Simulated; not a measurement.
# WH3Cl2F: molecular dynamics (part 1 of 2)

- system: WH3Cl2F
- method: RHF/def2-SVP

It belongs to a series of runs on one base structure; here: dynamics from the last frame of an earlier run. Figures and captions count atoms from 1; the log counts them from 0 in places.

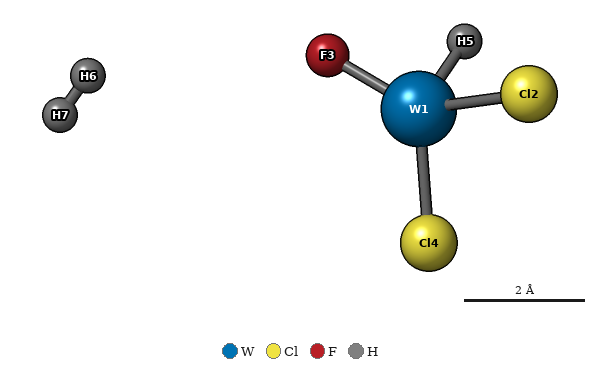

*The starting structure (ball-and-stick view, seen at a tilt; atoms are numbered from 1 in the order of the input). Sticks mark near contacts.*

Bond lengths as drawn: Cl–W 2.25 to 2.37 Å, F–W 1.85 Å, H–H 0.82 Å and H–W 1.67 Å.

**Results in brief**

| quantity | value |
| --- | --- |
| outcome | finished |
| mean temperature over the second half | 601 K |
| trajectory | 100 steps, 100 fs |
| ensemble | nvt_langevin |
| temperature in the input | 700.0 K |
| time step | 1.0 fs |
| potential energy (last step) | −29557.9541 eV |
| mean-field energy (last step) | −29557.9541 eV |
| largest force (length of the vector) (last step) | 2.749 eV/Å |
| hardware | 1 thread of Arm Neoverse V2, 24 GiB of memory available, shared host |
| wall time | 3.8 min |
| peak memory | 0.21 GiB |

So short a trajectory is not equilibrated. The logged temperature at the start can lie below the typed one, since it is counted over all degrees of freedom.

**Input**
```yaml
crystal:
  periodic: [false, false, false]
  atoms:
    - { symbol: W, position_ang: [0.351885, 0.247094, 0.33966] }
    - { symbol: Cl, position_ang: [-0.482193, 0.148353, 2.550606] }
    - { symbol: F, position_ang: [1.637988, -0.537453, -0.725831] }
    - { symbol: Cl, position_ang: [-0.429293, 2.315449, -0.078504] }
    - { symbol: H, position_ang: [-0.450548, -1.194373, 0.101042] }
    - { symbol: H, position_ang: [1.986674, -1.415964, -8.31968] }
    - { symbol: H, position_ang: [2.157272, -0.760735, -8.776074] }
basis:
  gaussian: { orbitals: def2-SVP }
hamiltonian:
  xc: hf
md:
  timestep: 1.0
  n_steps: 100
  ensemble: nvt_langevin
  temperature: 700.0
  initial_velocities: maxwell_boltzmann
  seed: 307911
  friction: 0.02
  masses: [{ species: H, mass: 2.014 }]
```

Launched with:
```bash
dft run input.yaml --threads 1 --pin off --max-ram 2048MiB --backend cpu --events-out ev --progress --plain --runs-dir out
```

**The program's output**
```
Engine: dft, aarch64-unknown-linux-gnu
Functional definition: HF
  exchange = exact_x
  correlation = 0
988 factors; integrals over basis functions are off by at most 2.2e-4 eV
mean field evaluation 1: about -29553.2114 eV, gradient 4.0e1 eV
mean field evaluation 2: about -29553.3984 eV, gradient 4.0e1 eV
mean field evaluation 4: about -29557.6637 eV, gradient 3.4e0 eV
mean field evaluation 8: about -29557.8083 eV, gradient 7.8e-1 eV
mean field evaluation 16: about -29557.8487 eV, gradient 2.2e-2 eV
mean field evaluation 32: about -29541.4967 eV, gradient 9.3e0 eV
mean field -29557.84869017 eV, -1086.2309043343 hartree, gradient 1.9e-5 eV, S^2 0.000000; 0 other end points of the search recorded, 0 dependent functions left out
the calculation of the forces begins
reference -29557.84869017 eV, -1086.2309043343 hartree; 30, 30 occupied and 67, 67 virtual orbitals, 988 factors
md step     0: t =     0.00 fs  T =   600.0 K  F+E_penalty+E_count = -29557.84869017 eV  E_kin = 0.542892 eV  (115 SCF iters)
these checks for a lower state are left out or cut short: starts, cluster_reference, orbital_swaps, neighbouring_geometries, increment
988 factors; integrals over basis functions are off by at most 2.1e-4 eV
mean field -29557.85458417 eV, -1086.2311209348 hartree, gradient 1.4e-5 eV, S^2 0.000000; 0 other end points of the search recorded, 0 dependent functions left out
the calculation of the forces begins
reference -29557.85458417 eV, -1086.2311209348 hartree; 30, 30 occupied and 67, 67 virtual orbitals, 988 factors
md step     1: t =     1.00 fs  T =   624.1 K  F+E_penalty+E_count = -29557.85458417 eV  E_kin = 0.564736 eV  (74 SCF iters)
[... from here on the SCF iterations and repeated set-up lines of each step are left out, up to the last step ...]
md step     2: t =     2.00 fs  T =   609.2 K  F+E_penalty+E_count = -29557.86173812 eV  E_kin = 0.551194 eV  (73 SCF iters)
md step     3: t =     3.00 fs  T =   645.9 K  F+E_penalty+E_count = -29557.84033338 eV  E_kin = 0.584404 eV  (75 SCF iters)
md step     4: t =     4.00 fs  T =   620.9 K  F+E_penalty+E_count = -29557.79693213 eV  E_kin = 0.561807 eV  (76 SCF iters)
md step     5: t =     5.00 fs  T =   737.3 K  F+E_penalty+E_count = -29557.79960612 eV  E_kin = 0.667139 eV  (79 SCF iters)
md step     6: t =     6.00 fs  T =   809.8 K  F+E_penalty+E_count = -29557.86440196 eV  E_kin = 0.732687 eV  (80 SCF iters)
md step     7: t =     7.00 fs  T =   904.5 K  F+E_penalty+E_count = -29557.94998697 eV  E_kin = 0.818371 eV  (77 SCF iters)
md step     8: t =     8.00 fs  T =  1038.2 K  F+E_penalty+E_count = -29557.96992970 eV  E_kin = 0.939419 eV  (74 SCF iters)
md step     9: t =     9.00 fs  T =   875.3 K  F+E_penalty+E_count = -29557.91570721 eV  E_kin = 0.791955 eV  (73 SCF iters)
md step    10: t =    10.00 fs  T =   747.2 K  F+E_penalty+E_count = -29557.84372931 eV  E_kin = 0.676106 eV  (77 SCF iters)
md step    11: t =    11.00 fs  T =   750.0 K  F+E_penalty+E_count = -29557.80413521 eV  E_kin = 0.678639 eV  (77 SCF iters)
md step    12: t =    12.00 fs  T =   672.5 K  F+E_penalty+E_count = -29557.81332060 eV  E_kin = 0.608499 eV  (75 SCF iters)
md step    13: t =    13.00 fs  T =   721.2 K  F+E_penalty+E_count = -29557.86087398 eV  E_kin = 0.652592 eV  (76 SCF iters)
md step    14: t =    14.00 fs  T =   641.3 K  F+E_penalty+E_count = -29557.88420687 eV  E_kin = 0.580303 eV  (73 SCF iters)
md step    15: t =    15.00 fs  T =   685.3 K  F+E_penalty+E_count = -29557.85452518 eV  E_kin = 0.620050 eV  (74 SCF iters)
md step    16: t =    16.00 fs  T =   600.2 K  F+E_penalty+E_count = -29557.83068007 eV  E_kin = 0.543083 eV  (75 SCF iters)
md step    17: t =    17.00 fs  T =   542.2 K  F+E_penalty+E_count = -29557.85996984 eV  E_kin = 0.490636 eV  (73 SCF iters)
md step    18: t =    18.00 fs  T =   575.3 K  F+E_penalty+E_count = -29557.90155210 eV  E_kin = 0.520583 eV  (75 SCF iters)
md step    19: t =    19.00 fs  T =   552.5 K  F+E_penalty+E_count = -29557.89611680 eV  E_kin = 0.499923 eV  (76 SCF iters)
md step    20: t =    20.00 fs  T =   446.4 K  F+E_penalty+E_count = -29557.84715924 eV  E_kin = 0.403939 eV  (88 SCF iters)
md step    21: t =    21.00 fs  T =   433.5 K  F+E_penalty+E_count = -29557.82443017 eV  E_kin = 0.392203 eV  (71 SCF iters)
md step    22: t =    22.00 fs  T =   537.2 K  F+E_penalty+E_count = -29557.86336530 eV  E_kin = 0.486070 eV  (71 SCF iters)
md step    23: t =    23.00 fs  T =   548.6 K  F+E_penalty+E_count = -29557.92468250 eV  E_kin = 0.496426 eV  (68 SCF iters)
md step    24: t =    24.00 fs  T =   563.6 K  F+E_penalty+E_count = -29557.94491194 eV  E_kin = 0.509953 eV  (75 SCF iters)
md step    25: t =    25.00 fs  T =   550.5 K  F+E_penalty+E_count = -29557.91835431 eV  E_kin = 0.498090 eV  (71 SCF iters)
md step    26: t =    26.00 fs  T =   540.6 K  F+E_penalty+E_count = -29557.93218594 eV  E_kin = 0.489159 eV  (73 SCF iters)
md step    27: t =    27.00 fs  T =   598.1 K  F+E_penalty+E_count = -29558.00453266 eV  E_kin = 0.541168 eV  (71 SCF iters)
md step    28: t =    28.00 fs  T =   622.1 K  F+E_penalty+E_count = -29558.04141845 eV  E_kin = 0.562882 eV  (72 SCF iters)
md step    29: t =    29.00 fs  T =   699.4 K  F+E_penalty+E_count = -29558.02840203 eV  E_kin = 0.632788 eV  (74 SCF iters)
md step    30: t =    30.00 fs  T =   556.8 K  F+E_penalty+E_count = -29557.99279647 eV  E_kin = 0.503780 eV  (139 SCF iters)
md step    31: t =    31.00 fs  T =   621.6 K  F+E_penalty+E_count = -29557.97280359 eV  E_kin = 0.562476 eV  (73 SCF iters)
md step    32: t =    32.00 fs  T =   713.5 K  F+E_penalty+E_count = -29557.98122528 eV  E_kin = 0.645565 eV  (73 SCF iters)
md step    33: t =    33.00 fs  T =   676.8 K  F+E_penalty+E_count = -29558.00373225 eV  E_kin = 0.612393 eV  (75 SCF iters)
md step    34: t =    34.00 fs  T =   617.4 K  F+E_penalty+E_count = -29558.00907348 eV  E_kin = 0.558600 eV  (76 SCF iters)
md step    35: t =    35.00 fs  T =   760.5 K  F+E_penalty+E_count = -29557.99365943 eV  E_kin = 0.688128 eV  (75 SCF iters)
md step    36: t =    36.00 fs  T =   723.7 K  F+E_penalty+E_count = -29557.98556363 eV  E_kin = 0.654834 eV  (78 SCF iters)
md step    37: t =    37.00 fs  T =   755.6 K  F+E_penalty+E_count = -29558.00488743 eV  E_kin = 0.683681 eV  (75 SCF iters)
md step    38: t =    38.00 fs  T =   787.7 K  F+E_penalty+E_count = -29558.03354356 eV  E_kin = 0.712760 eV  (73 SCF iters)
md step    39: t =    39.00 fs  T =   703.1 K  F+E_penalty+E_count = -29558.04150491 eV  E_kin = 0.636193 eV  (77 SCF iters)
md step    40: t =    40.00 fs  T =   746.9 K  F+E_penalty+E_count = -29558.02469170 eV  E_kin = 0.675803 eV  (77 SCF iters)
md step    41: t =    41.00 fs  T =   749.5 K  F+E_penalty+E_count = -29557.98962897 eV  E_kin = 0.678160 eV  (77 SCF iters)
md step    42: t =    42.00 fs  T =   641.3 K  F+E_penalty+E_count = -29557.94857989 eV  E_kin = 0.580224 eV  (75 SCF iters)
md step    43: t =    43.00 fs  T =   564.2 K  F+E_penalty+E_count = -29557.90820417 eV  E_kin = 0.510479 eV  (80 SCF iters)
md step    44: t =    44.00 fs  T =   610.3 K  F+E_penalty+E_count = -29557.87970280 eV  E_kin = 0.552204 eV  (80 SCF iters)
md step    45: t =    45.00 fs  T =   726.2 K  F+E_penalty+E_count = -29557.87934251 eV  E_kin = 0.657114 eV  (74 SCF iters)
md step    46: t =    46.00 fs  T =   773.5 K  F+E_penalty+E_count = -29557.91091391 eV  E_kin = 0.699889 eV  (78 SCF iters)
md step    47: t =    47.00 fs  T =   809.0 K  F+E_penalty+E_count = -29557.96005828 eV  E_kin = 0.731968 eV  (75 SCF iters)
md step    48: t =    48.00 fs  T =   852.7 K  F+E_penalty+E_count = -29557.99815329 eV  E_kin = 0.771506 eV  (76 SCF iters)
md step    49: t =    49.00 fs  T =   767.0 K  F+E_penalty+E_count = -29558.01621199 eV  E_kin = 0.693977 eV  (78 SCF iters)
md step    50: t =    50.00 fs  T =   833.8 K  F+E_penalty+E_count = -29558.01740942 eV  E_kin = 0.754482 eV  (80 SCF iters)
md step    51: t =    51.00 fs  T =   918.2 K  F+E_penalty+E_count = -29558.00266802 eV  E_kin = 0.830833 eV  (73 SCF iters)
md step    52: t =    52.00 fs  T =   847.0 K  F+E_penalty+E_count = -29557.97572577 eV  E_kin = 0.766350 eV  (77 SCF iters)
md step    53: t =    53.00 fs  T =   741.1 K  F+E_penalty+E_count = -29557.94089192 eV  E_kin = 0.670577 eV  (77 SCF iters)
md step    54: t =    54.00 fs  T =   709.5 K  F+E_penalty+E_count = -29557.90508826 eV  E_kin = 0.641948 eV  (75 SCF iters)
md step    55: t =    55.00 fs  T =   662.0 K  F+E_penalty+E_count = -29557.87823189 eV  E_kin = 0.598964 eV  (72 SCF iters)
md step    56: t =    56.00 fs  T =   632.0 K  F+E_penalty+E_count = -29557.86198648 eV  E_kin = 0.571802 eV  (77 SCF iters)
md step    57: t =    57.00 fs  T =   552.7 K  F+E_penalty+E_count = -29557.85834828 eV  E_kin = 0.500059 eV  (70 SCF iters)
md step    58: t =    58.00 fs  T =   506.8 K  F+E_penalty+E_count = -29557.86203731 eV  E_kin = 0.458536 eV  (87 SCF iters)
md step    59: t =    59.00 fs  T =   506.1 K  F+E_penalty+E_count = -29557.86289297 eV  E_kin = 0.457958 eV  (71 SCF iters)
md step    60: t =    60.00 fs  T =   498.8 K  F+E_penalty+E_count = -29557.85730531 eV  E_kin = 0.451334 eV  (78 SCF iters)
md step    61: t =    61.00 fs  T =   452.4 K  F+E_penalty+E_count = -29557.84742109 eV  E_kin = 0.409376 eV  (73 SCF iters)
md step    62: t =    62.00 fs  T =   384.0 K  F+E_penalty+E_count = -29557.82971082 eV  E_kin = 0.347480 eV  (80 SCF iters)
md step    63: t =    63.00 fs  T =   423.6 K  F+E_penalty+E_count = -29557.81246449 eV  E_kin = 0.383316 eV  (70 SCF iters)
md step    64: t =    64.00 fs  T =   476.4 K  F+E_penalty+E_count = -29557.80454952 eV  E_kin = 0.431026 eV  (81 SCF iters)
md step    65: t =    65.00 fs  T =   529.4 K  F+E_penalty+E_count = -29557.80268760 eV  E_kin = 0.479055 eV  (74 SCF iters)
md step    66: t =    66.00 fs  T =   486.4 K  F+E_penalty+E_count = -29557.81002441 eV  E_kin = 0.440104 eV  (73 SCF iters)
md step    67: t =    67.00 fs  T =   481.9 K  F+E_penalty+E_count = -29557.82266494 eV  E_kin = 0.436047 eV  (179 SCF iters)
md step    68: t =    68.00 fs  T =   551.2 K  F+E_penalty+E_count = -29557.83781331 eV  E_kin = 0.498773 eV  (77 SCF iters)
md step    69: t =    69.00 fs  T =   454.0 K  F+E_penalty+E_count = -29557.85405300 eV  E_kin = 0.410833 eV  (75 SCF iters)
md step    70: t =    70.00 fs  T =   526.1 K  F+E_penalty+E_count = -29557.85988714 eV  E_kin = 0.475982 eV  (78 SCF iters)
md step    71: t =    71.00 fs  T =   513.4 K  F+E_penalty+E_count = -29557.84873620 eV  E_kin = 0.464529 eV  (78 SCF iters)
md step    72: t =    72.00 fs  T =   464.1 K  F+E_penalty+E_count = -29557.83550442 eV  E_kin = 0.419898 eV  (76 SCF iters)
md step    73: t =    73.00 fs  T =   442.2 K  F+E_penalty+E_count = -29557.82721317 eV  E_kin = 0.400112 eV  (79 SCF iters)
md step    74: t =    74.00 fs  T =   460.5 K  F+E_penalty+E_count = -29557.82603353 eV  E_kin = 0.416668 eV  (80 SCF iters)
md step    75: t =    75.00 fs  T =   516.1 K  F+E_penalty+E_count = -29557.83444935 eV  E_kin = 0.466992 eV  (77 SCF iters)
md step    76: t =    76.00 fs  T =   492.3 K  F+E_penalty+E_count = -29557.84017128 eV  E_kin = 0.445482 eV  (75 SCF iters)
md step    77: t =    77.00 fs  T =   480.1 K  F+E_penalty+E_count = -29557.84346434 eV  E_kin = 0.434389 eV  (75 SCF iters)
md step    78: t =    78.00 fs  T =   462.0 K  F+E_penalty+E_count = -29557.84669575 eV  E_kin = 0.418032 eV  (73 SCF iters)
md step    79: t =    79.00 fs  T =   406.3 K  F+E_penalty+E_count = -29557.85297196 eV  E_kin = 0.367661 eV  (73 SCF iters)
md step    80: t =    80.00 fs  T =   457.8 K  F+E_penalty+E_count = -29557.85948711 eV  E_kin = 0.414230 eV  (74 SCF iters)
md step    81: t =    81.00 fs  T =   495.6 K  F+E_penalty+E_count = -29557.86147174 eV  E_kin = 0.448393 eV  (79 SCF iters)
md step    82: t =    82.00 fs  T =   448.4 K  F+E_penalty+E_count = -29557.86373909 eV  E_kin = 0.405739 eV  (74 SCF iters)
md step    83: t =    83.00 fs  T =   550.4 K  F+E_penalty+E_count = -29557.86891478 eV  E_kin = 0.498023 eV  (75 SCF iters)
md step    84: t =    84.00 fs  T =   514.3 K  F+E_penalty+E_count = -29557.87540122 eV  E_kin = 0.465320 eV  (75 SCF iters)
md step    85: t =    85.00 fs  T =   524.9 K  F+E_penalty+E_count = -29557.88558634 eV  E_kin = 0.474938 eV  (75 SCF iters)
md step    86: t =    86.00 fs  T =   515.2 K  F+E_penalty+E_count = -29557.89586387 eV  E_kin = 0.466119 eV  (73 SCF iters)
md step    87: t =    87.00 fs  T =   551.9 K  F+E_penalty+E_count = -29557.90504841 eV  E_kin = 0.499332 eV  (73 SCF iters)
md step    88: t =    88.00 fs  T =   632.5 K  F+E_penalty+E_count = -29557.91517745 eV  E_kin = 0.572311 eV  (72 SCF iters)
md step    89: t =    89.00 fs  T =   697.6 K  F+E_penalty+E_count = -29557.92902193 eV  E_kin = 0.631166 eV  (71 SCF iters)
md step    90: t =    90.00 fs  T =   638.4 K  F+E_penalty+E_count = -29557.94189084 eV  E_kin = 0.577663 eV  (74 SCF iters)
md step    91: t =    91.00 fs  T =   715.3 K  F+E_penalty+E_count = -29557.95303640 eV  E_kin = 0.647239 eV  (74 SCF iters)
md step    92: t =    92.00 fs  T =   733.8 K  F+E_penalty+E_count = -29557.96666986 eV  E_kin = 0.663951 eV  (74 SCF iters)
md step    93: t =    93.00 fs  T =   815.1 K  F+E_penalty+E_count = -29557.97909014 eV  E_kin = 0.737561 eV  (74 SCF iters)
md step    94: t =    94.00 fs  T =   803.1 K  F+E_penalty+E_count = -29557.98822524 eV  E_kin = 0.726624 eV  (70 SCF iters)
md step    95: t =    95.00 fs  T =   818.7 K  F+E_penalty+E_count = -29557.99440887 eV  E_kin = 0.740777 eV  (68 SCF iters)
md step    96: t =    96.00 fs  T =   773.0 K  F+E_penalty+E_count = -29557.99508725 eV  E_kin = 0.699394 eV  (71 SCF iters)
md step    97: t =    97.00 fs  T =   876.4 K  F+E_penalty+E_count = -29557.99050764 eV  E_kin = 0.792946 eV  (69 SCF iters)
md step    98: t =    98.00 fs  T =   899.5 K  F+E_penalty+E_count = -29557.98082743 eV  E_kin = 0.813910 eV  (73 SCF iters)
md step    99: t =    99.00 fs  T =   943.0 K  F+E_penalty+E_count = -29557.96702183 eV  E_kin = 0.853203 eV  (70 SCF iters)
these checks for a lower state are left out or cut short: starts, cluster_reference, orbital_swaps, neighbouring_geometries, increment
988 factors; integrals over basis functions are off by at most 1.9e-4 eV
mean field -29557.95405334 eV, -1086.2347763594 hartree, gradient 1.4e-5 eV, S^2 0.000000; 0 other end points of the search recorded, 0 dependent functions left out
the calculation of the forces begins
reference -29557.95405334 eV, -1086.2347763594 hartree; 30, 30 occupied and 67, 67 virtual orbitals, 988 factors
988 factors; integrals over basis functions are off by at most 1.9e-4 eV
mean field evaluation 1184: about -29555.0610 eV, gradient 3.4e1 eV
mean field evaluation 1216: about -29556.7052 eV, gradient 1.3e0 eV
mean field evaluation 1248: about -29556.0248 eV, gradient 1.2e1 eV
mean field evaluation 1280: about -29556.5314 eV, gradient 3.1e0 eV
mean field -29557.95405334 eV, -1086.2347763594 hartree, gradient 1.4e-5 eV, S^2 0.000000; 1 other end points of the search recorded, 0 dependent functions left out
the calculation of the forces begins
reference -29557.95405334 eV, -1086.2347763594 hartree; 30, 30 occupied and 67, 67 virtual orbitals, 988 factors
md step   100: t =   100.00 fs  T =   846.3 K  F+E_penalty+E_count = -29557.95405334 eV  E_kin = 0.765706 eV  (161 SCF iters)
```

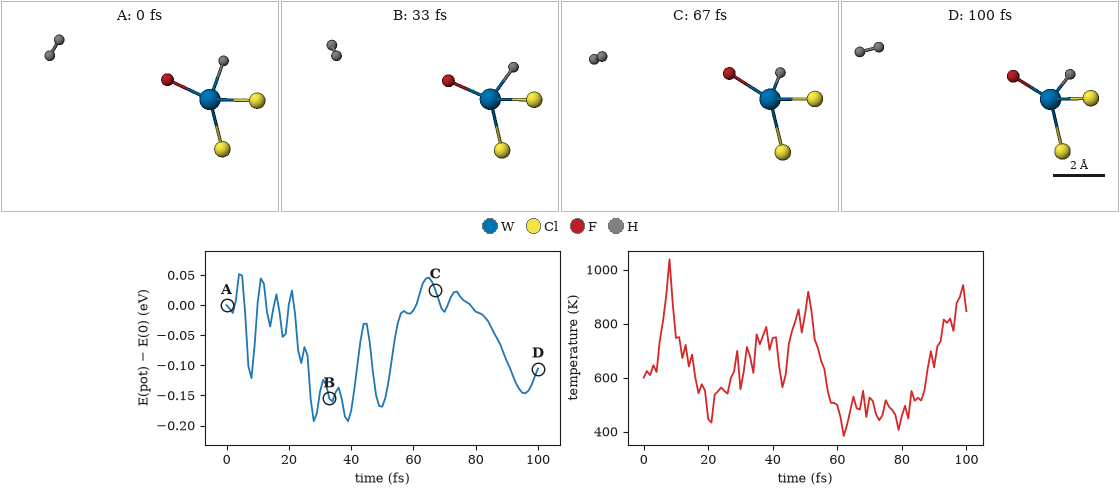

*Frames of the molecular dynamics (ball-and-stick, seen at a tilt) above the curves, on which the letters mark them.*

The trajectory kept here has 101 frames over 100 fs. The temperature starts at 600 K, ranges from 384 to 1038 K and averages 601 K over the second half. The potential energy ends 0.105 eV below its first value. After an unweighted best fit of the last frame on the first, the root-mean-square displacement is 0.57 Å.

```
Total energy: -29557.95405334 eV, -1086.2347763594 hartree
Atom 0 at     0.401024     0.266626     0.342328 Å, force    -1.267232     2.333059    -0.712136 eV/Å
Atom 1 at     0.311517     0.212821     2.558215 Å, force    -0.064540    -0.103751     1.987680 eV/Å
Atom 2 at     1.745035    -0.672561    -0.346779 Å, force     1.374678    -1.306188    -0.976740 eV/Å
Atom 3 at    -0.595237     2.332565    -0.075098 Å, force     0.185774    -0.475240    -0.038302 eV/Å
Atom 4 at    -0.910661    -0.688729     0.093417 Å, force    -0.228636    -0.447845    -0.260476 eV/Å
Atom 5 at     1.840101    -1.599234    -9.013425 Å, force    -0.576122    -0.192629     0.578999 eV/Å
Atom 6 at     1.311262    -1.776212    -8.482476 Å, force     0.576077     0.192595    -0.579025 eV/Å
Dipole moment:     0.266483    -0.105721    -0.267505 e Å
```
